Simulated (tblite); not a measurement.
# Run report: P4S3, polarizability calculation

The run: polarizability calculation of P4S3, SMILES s1p2sp3p1p3s2. Method and program: IPEA1-xTB, R-SCC (tblite 0.8.0).

The geometry comes from this level: GFN2-xTB.

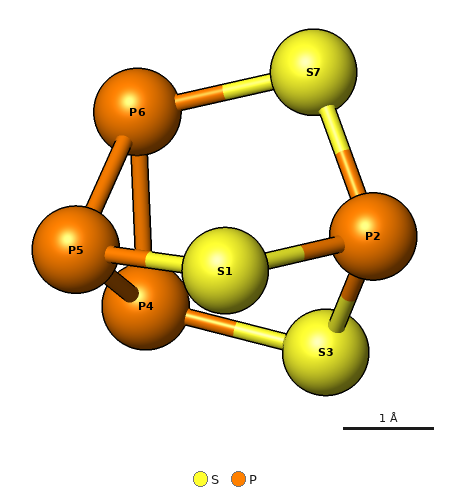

Fig. 1: The structure (ball-and-stick view, seen at a tilt; atoms are numbered from 1 in the order of the input).

Input (script.py)
```python
# IPEA1-xTB finite-field polarizability
import json
import numpy as np
from tblite.interface import Calculator
from tblite.library import ffi
from tblite.interface import symbols_to_numbers

symbols = list(map(str, np.loadtxt("start.xyz", skiprows=2, usecols=0, dtype=str, ndmin=1)))
numbers = np.array(symbols_to_numbers(symbols))
positions = np.loadtxt("start.xyz", skiprows=2, usecols=(1, 2, 3), ndmin=2) / 0.529177210903

def dipole(field):
    tb = Calculator("IPEA1-xTB", numbers, positions, charge=0, uhf=0)
    tb.set("verbosity", 0)
    tb.set("accuracy", 0.01)
    tb.add("electric-field", ffi.new("double[3]", list(field)))
    return tb.singlepoint()

F = 0.002  # field step, atomic units
sp = dipole([0.0, 0.0, 0.0])
alpha = np.array([(dipole(F * v).get('dipole') - dipole(-F * v).get('dipole')) / (2 * F) for v in np.eye(3)])
print(f"E = {sp.get('energy'):.8f} Eh")
print("polarizability tensor (bohr^3)")
for row in alpha:
    print("".join(f"{v:12.4f}" for v in row))
w = np.linalg.eigvalsh((alpha + alpha.T) / 2)
print("principal values", np.round(w, 3), " isotropic %.3f" % w.mean())
out = {k: np.asarray(sp.get(k)).tolist() for k in ("energy", "gradient", "charges", "dipole", "orbital-energies", "orbital-occupations")}
out.update(symbols=symbols, positions=(positions * 0.529177210903).tolist(), alpha=alpha.tolist())
json.dump(out, open("results.json", "w"))
```

File start.xyz
```
7

S     -1.983710    -0.244800     0.138890
P     -0.403110    -1.484430     0.856040
S      0.742450    -1.607080    -0.939070
P      0.935480     0.420790    -1.539050
P     -0.960030     1.366490    -0.791150
P      0.931470     1.540330     0.408620
S      0.737450     0.008710     1.865730
```

Command:
```bash
python script.py
```

What the program printed
```
E = -21.59385908 Eh
polarizability tensor (bohr^3)
    227.9210      2.4094     -1.4350
      2.4088    236.1096     -5.1663
     -1.4349     -5.1677    230.5060
principal values [227.262 227.43  239.845]  isotropic 231.512
```

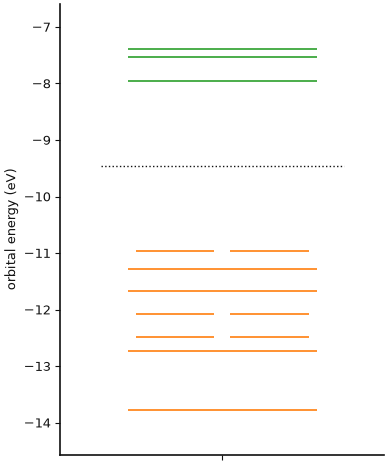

Fig. 2: Orbital energies near the frontier; the dotted line parts filled from empty levels, and levels within 0.02 eV of each other stand side by side. Highest filled −10.96 eV, lowest empty −7.96 eV, 3.00 eV apart.

Key numbers

```csv
quantity,value
outcome,converged
total energy,−21.593859 hartree
basis functions,63
largest force,1.218 eV/Å
HOMO,−10.96 eV
LUMO,−7.96 eV
dipole moment,0.81 D
hardware,"1 thread of Intel Xeon (Granite Rapids), 96 GiB of memory available, shared host"
peak memory,0.11 GiB
```

The tblite run behind this (7 atoms in its input) took 0.2 s (wall time) on one thread of Intel Xeon 6975P-C (Granite Rapids). The machine was shared with other jobs, which can slow a run.
